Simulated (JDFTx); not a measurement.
**Geometry relaxation of H$_{2}$S (part 1 of 2)**

System: H$_{2}$S (3 atoms in the cell).
Method: Kohn-Sham DFT of a periodic cell, PBEsol, PseudoDojo-SR-PBEsol-0.4.1-standard, no spin polarisation (JDFTx 1.7.0 (patched build)).

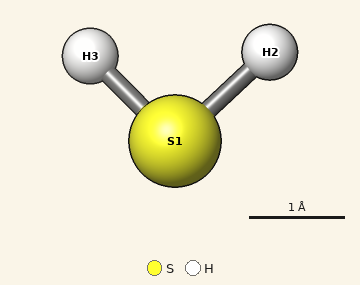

The structure as given in the input (ball-and-stick view of the molecule without its box, seen at a tilt; atoms are numbered from 1 in the order of the input). An atom can appear more than once, as a periodic image. Bond lengths as drawn: H–S 1.32 to 1.37 Å.

Input
```
lattice \
   11.0000000000     0.0000000000     0.0000000000 \
    0.0000000000    11.0000000000     0.0000000000 \
    0.0000000000     0.0000000000    10.0000000000
latt-scale 1.889726124626 1.889726124626 1.889726124626
coords-type Lattice
ion S      0.5506480000     0.4635240000     0.5368570000 1
ion H      0.5144310000     0.5820780000     0.5261850000 1
ion H      0.4521950000     0.4261430000     0.4744640000 1

ion-species pseudo/S.upf
ion-species pseudo/H.upf
elec-cutoff 36
elec-ex-corr gga-PBEsol
kpoint-folding 1 1 1
elec-n-bands 4
symmetries none
electronic-minimize nIterations 100 energyDiffThreshold 1e-07
coulomb-interaction Isolated
coulomb-truncation-embed 0.501421 0.504111 0.505661
core-overlap-check none
forces-output-coords Cartesian
ionic-minimize nIterations 40 energyDiffThreshold 1e-6 knormThreshold 1e-4

dump-name run.$VAR
dump End Ecomponents EigStats BandEigs Kpoints Forces
```

Hardware: 1 thread of Arm Neoverse V2, 112 GiB of memory available, shared host.

Launched with:
```bash
jdftx -c 1 -i H2S.in -o H2S.out
```

Log
```
*************** JDFTx 1.7.0 (patched build) ***************

Input parsed successfully to the following command list (including defaults):
[... the input with its defaults ...]

---------- Initializing the Grid ----------
R =
[       20.787            0            0  ]
[            0       20.787            0  ]
[            0            0      18.8973  ]
unit cell volume = 8165.48
G =
[   0.302265          0          0  ]
[          0   0.302265          0  ]
[          0          0   0.332492  ]
Minimum fftbox size, Smin = [  116  116  104  ]
Chosen fftbox size, S = [  120  120  108  ]

---------- Exchange Correlation functional ----------
Initalized PBEsol GGA exchange.
Initalized PBEsol GGA correlation.

---------- Setting up pseudopotentials ----------
Width of ionic core gaussian charges (only for fluid interactions / plotting) set to 0

Reading pseudopotential file 'pseudo/S.upf':
  'S' pseudopotential, 'PBESOL' functional
  Generated using ONCVPSP code by D. R. Hamann
  6 valence electrons, 2 orbitals, 6 projectors, 1001 radial grid points, with lMax = 2
    3S    l: 0   occupation:  2.0   eigenvalue: -0.631879
    3P    l: 1   occupation:  4.0   eigenvalue: -0.256451
  Core radius for overlap checks: 1.58 bohrs.

Reading pseudopotential file 'pseudo/H.upf':
  'H' pseudopotential, 'PBESOL' functional
  Generated using ONCVPSP code by D. R. Hamann
  1 valence electrons, 1 orbitals, 3 projectors, 1001 radial grid points, with lMax = 1
    1S    l: 0   occupation:  1.0   eigenvalue: -0.232696
  Core radius for overlap checks: 0.96 bohrs.

Initialized 2 species with 3 total atoms.

Folded 1 k-points by 1x1x1 to 1 k-points.

---------- Setting up k-points, bands, fillings ----------
No reducable k-points.
Computing the number of bands and number of electrons
Calculating initial fillings.
nElectrons:   8.000000   nBands: 4   nStates: 1

----- Setting up reduced wavefunction bases (one per k-point) -----
average nbasis = 84191.000 , ideal nbasis = 84242.204

---------- Setting up coulomb interaction ----------
Setting up double-sized grid for truncated Coulomb potentials:
R =
[       41.574            0            0  ]
[            0       41.574            0  ]
[            0            0      37.7945  ]
unit cell volume = 65323.9
G =
[   0.151133          0          0  ]
[          0   0.151133          0  ]
[          0          0   0.166246  ]
Chosen fftbox size, S = [  240  240  216  ]
Integer grid location selected as the embedding center:
   Grid: [  60  60  55  ]
   Lattice: [  0.501421  0.504111  0.505661  ]
   Cartesian: [  10.423  10.4789  9.55561  ]
Constructing Wigner-Seitz cell: 6 faces (6 quadrilaterals, 0 hexagons)
Range-separation parameter for embedded mesh potentials due to point charges: 0.527713 bohrs.
Constructing Wigner-Seitz cell: 6 faces (6 quadrilaterals, 0 hexagons)
Gaussian width for range separation: 1.99119 bohrs.
FFT grid for long-range part: [ 240 240 216 ].
Planning fourier transform ... Done.
Computing truncated long-range part in real space ... Done.
Adding short-range part in reciprocal space ... Done.

---------- Allocating electronic variables ----------
Initializing wave functions:  linear combination of atomic orbitals
S pseudo-atom occupations:   s ( 2 )  p ( 4 )
H pseudo-atom occupations:   s ( 1 )
	FillingsUpdate:  mu: -0.050406999  nElectrons: 8.000000
LCAOMinimize: Iter:   0  Etot: -11.2577299356741491  |grad|_K:  1.985e-02  alpha:  1.000e+00
	FillingsUpdate:  mu: -0.055965336  nElectrons: 8.000000
LCAOMinimize: Iter:   1  Etot: -11.2632851633795248  |grad|_K:  2.569e-03  alpha:  5.514e-01  linmin: -1.008e-01  cgtest:  3.970e-02
	FillingsUpdate:  mu: -0.055082422  nElectrons: 8.000000
LCAOMinimize: Iter:   2  Etot: -11.2634203652683809  |grad|_K:  1.861e-04  alpha:  8.292e-01  linmin:  6.188e-02  cgtest: -1.320e-01
	FillingsUpdate:  mu: -0.054987055  nElectrons: 8.000000
LCAOMinimize: Iter:   3  Etot: -11.2634208386049508  |grad|_K:  3.927e-05  alpha:  5.810e-01  linmin:  3.587e-05  cgtest:  1.853e-01
LCAOMinimize: None of the convergence criteria satisfied after 3 iterations.

-------- Electronic minimization -----------
ElecMinimize: Iter:   0  Etot: -11.263420838604940  |grad|_K:  5.864e-04  alpha:  1.000e+00
ElecMinimize: Iter:   1  Etot: -11.388526192829840  |grad|_K:  2.376e-04  alpha:  1.080e+00  linmin: -9.095e-03
ElecMinimize: Iter:   2  Etot: -11.405460403944183  |grad|_K:  1.200e-04  alpha:  8.863e-01  linmin: -9.256e-04
ElecMinimize: Iter:   3  Etot: -11.410498541901855  |grad|_K:  4.736e-05  alpha:  1.039e+00  linmin: -1.887e-04
ElecMinimize: Iter:   4  Etot: -11.411432869344221  |grad|_K:  2.058e-05  alpha:  1.237e+00  linmin: -1.686e-04
ElecMinimize: Iter:   5  Etot: -11.411566731574275  |grad|_K:  1.170e-05  alpha:  9.382e-01  linmin:  5.366e-05
ElecMinimize: Iter:   6  Etot: -11.411609423937211  |grad|_K:  6.114e-06  alpha:  9.261e-01  linmin: -3.516e-05
ElecMinimize: Iter:   7  Etot: -11.411624196210436  |grad|_K:  2.722e-06  alpha:  1.173e+00  linmin:  2.342e-04
ElecMinimize: Iter:   8  Etot: -11.411626805399756  |grad|_K:  1.161e-06  alpha:  1.046e+00  linmin: -1.764e-05
ElecMinimize: Iter:   9  Etot: -11.411627253815322  |grad|_K:  5.740e-07  alpha:  9.881e-01  linmin: -1.144e-05
ElecMinimize: Iter:  10  Etot: -11.411627366726233  |grad|_K:  2.747e-07  alpha:  1.018e+00  linmin: -7.804e-06
ElecMinimize: Iter:  11  Etot: -11.411627396262382  |grad|_K:  1.302e-07  alpha:  1.163e+00  linmin:  2.790e-05
ElecMinimize: Iter:  12  Etot: -11.411627403058333  |grad|_K:  5.985e-08  alpha:  1.191e+00  linmin: -2.930e-05
ElecMinimize: Converged (|Delta Etot|<1.000000e-07 for 2 iters).
Setting wave functions to eigenvectors of Hamiltonian

# Ionic positions in lattice coordinates:
ion S   0.550648000000000   0.463524000000000   0.536857000000000 1
ion H   0.514431000000000   0.582078000000000   0.526185000000000 1
ion H   0.452195000000000   0.426143000000000   0.474464000000000 1

# Forces in Cartesian coordinates:
force S   0.013434910128316   0.013314113885553   0.008437505846336 1
force H   0.002362066875213  -0.007070179316043   0.000688379671332 1
force H  -0.015805960320485  -0.006245125228584  -0.009129505402285 1

# Energy components:
   Eewald =        5.0103823620790120
       EH =       13.9575137673070468
     Eloc =      -33.6247390461804727
      Enl =        1.3596769267979438
      Exc =       -3.7818180386937166
 Exc_core =        0.7613771188131744
       KE =        4.9059795068186789
-------------------------------------
     Etot =      -11.4116274030583327

IonicMinimize: Iter:   0  Etot: -11.411627403058333  |grad|_K:  9.759e-03

#--- Lowdin population analysis ---
# oxidation-state S -0.175
# oxidation-state H +0.161 +0.165

-------- Electronic minimization -----------
ElecMinimize: Iter:   0  Etot: -11.410261502695743  |grad|_K:  8.510e-05  alpha:  1.000e+00
ElecMinimize: Iter:   1  Etot: -11.412008661015470  |grad|_K:  2.826e-05  alpha:  7.164e-01  linmin: -2.408e-05
ElecMinimize: Iter:   2  Etot: -11.412202834021116  |grad|_K:  7.498e-06  alpha:  7.219e-01  linmin:  6.071e-05
ElecMinimize: Iter:   3  Etot: -11.412227780424015  |grad|_K:  3.102e-06  alpha:  1.318e+00  linmin: -4.795e-05
ElecMinimize: Iter:   4  Etot: -11.412232177838039  |grad|_K:  1.225e-06  alpha:  1.357e+00  linmin: -9.041e-06
ElecMinimize: Iter:   5  Etot: -11.412232671349159  |grad|_K:  5.458e-07  alpha:  9.771e-01  linmin: -3.203e-06
ElecMinimize: Iter:   6  Etot: -11.412232766601392  |grad|_K:  2.780e-07  alpha:  9.495e-01  linmin: -3.773e-06
ElecMinimize: Iter:   7  Etot: -11.412232795899353  |grad|_K:  1.373e-07  alpha:  1.125e+00  linmin:  1.370e-05
ElecMinimize: Converged (|Delta Etot|<1.000000e-07 for 2 iters).
Setting wave functions to eigenvectors of Hamiltonian

# Ionic positions in lattice coordinates:
ion S   0.551294457532664   0.464164521424983   0.537303557433089 1
ion H   0.514544776049987   0.581737893841106   0.526221491335467 1
ion H   0.451434766417349   0.425842584733910   0.473980951231444 1

# Forces in Cartesian coordinates:
force S   0.004997814560167   0.006272239497842   0.003252003466117 1
force H   0.001427289553272  -0.003347964278964   0.000493691463253 1
force H  -0.006476392347007  -0.002932466742207  -0.003773667420295 1

# Energy components:
   Eewald =        4.9869625018567172
       EH =       13.9391056675827230
     Eloc =      -33.5764612422885378
      Enl =        1.3599187694309216
      Exc =       -3.7781990577005073
 Exc_core =        0.7613771161805629
       KE =        4.8950634490387692
-------------------------------------
     Etot =      -11.4122327958993530

IonicMinimize: Iter:   1  Etot: -11.412232795899353  |grad|_K:  4.125e-03  alpha:  1.000e+00  linmin: -9.952e-01

#--- Lowdin population analysis ---
# oxidation-state S -0.176
# oxidation-state H +0.162 +0.164

-------- Electronic minimization -----------
ElecMinimize: Iter:   0  Etot: -11.412272763678697  |grad|_K:  1.796e-05  alpha:  1.000e+00
ElecMinimize: Iter:   1  Etot: -11.412361274987958  |grad|_K:  6.800e-06  alpha:  8.152e-01  linmin: -6.901e-05
ElecMinimize: Iter:   2  Etot: -11.412372419624976  |grad|_K:  2.080e-06  alpha:  7.157e-01  linmin:  6.141e-06
ElecMinimize: Iter:   3  Etot: -11.412374507114446  |grad|_K:  9.231e-07  alpha:  1.432e+00  linmin:  6.935e-06
ElecMinimize: Iter:   4  Etot: -11.412374871016652  |grad|_K:  3.618e-07  alpha:  1.268e+00  linmin: -3.182e-07
ElecMinimize: Iter:   5  Etot: -11.412374911721198  |grad|_K:  1.919e-07  alpha:  9.235e-01  linmin: -4.148e-06
ElecMinimize: Iter:   6  Etot: -11.412374922073402  |grad|_K:  8.944e-08  alpha:  8.350e-01  linmin:  3.200e-05
ElecMinimize: Converged (|Delta Etot|<1.000000e-07 for 2 iters).
Setting wave functions to eigenvectors of Hamiltonian

# Ionic positions in lattice coordinates:
ion S   0.551678521552890   0.464731339035947   0.537586442144608 1
ion H   0.514692491264289   0.581435022062055   0.526281712543114 1
ion H   0.450902987182821   0.425578638901998   0.473637845312278 1

# Forces in Cartesian coordinates:
force S   0.000269416587575   0.000275241136547   0.000172670007797 1
force H   0.000276143202688   0.000390276581986   0.000182773267541 1
force H  -0.000552240328125  -0.000670034554300  -0.000359441409257 1

# Energy components:
   Eewald =        4.9756401844954885
       EH =       13.9300189067277582
     Eloc =      -33.5529021629764372
      Enl =        1.3599971417030328
      Exc =       -3.7764602253597914
 Exc_core =        0.7613771176403227
       KE =        4.8899541156962254
-------------------------------------
     Etot =      -11.4123749220734023

IonicMinimize: Iter:   2  Etot: -11.412374922073402  |grad|_K:  3.834e-04  alpha:  1.000e+00  linmin: -6.786e-01

#--- Lowdin population analysis ---
# oxidation-state S -0.177
# oxidation-state H +0.162 +0.163

-------- Electronic minimization -----------
ElecMinimize: Iter:   0  Etot: -11.412376025279110  |grad|_K:  1.520e-06  alpha:  1.000e+00
ElecMinimize: Iter:   1  Etot: -11.412376707489875  |grad|_K:  4.800e-07  alpha:  8.766e-01  linmin: -9.359e-06
ElecMinimize: Iter:   2  Etot: -11.412376761235727  |grad|_K:  1.839e-07  alpha:  6.927e-01  linmin: -3.164e-05
ElecMinimize: Iter:   3  Etot: -11.412376777764658  |grad|_K:  9.820e-08  alpha:  1.451e+00  linmin: -1.482e-04
ElecMinimize: Converged (|Delta Etot|<1.000000e-07 for 2 iters).
Setting wave functions to eigenvectors of Hamiltonian

# Ionic positions in lattice coordinates:
ion S   0.551702109925627   0.464761178494593   0.537603638639635 1
ion H   0.514721229902770   0.581470802168735   0.526302188758382 1
ion H   0.450850660171603   0.425513019336672   0.473600172601983 1

# Forces in Cartesian coordinates:
force S  -0.000226120670130   0.000073214609449  -0.000113779833580 1
force H   0.000243501606430   0.000359067555028   0.000162400977477 1
force H  -0.000040918491754  -0.000425302832585  -0.000060539627265 1
```

Cost: the PBEsol relaxation behind this (3 atoms in its input) took 2.3 min of wall time on one thread of Arm Neoverse V2. The machine was shared with other jobs, which can slow a run.
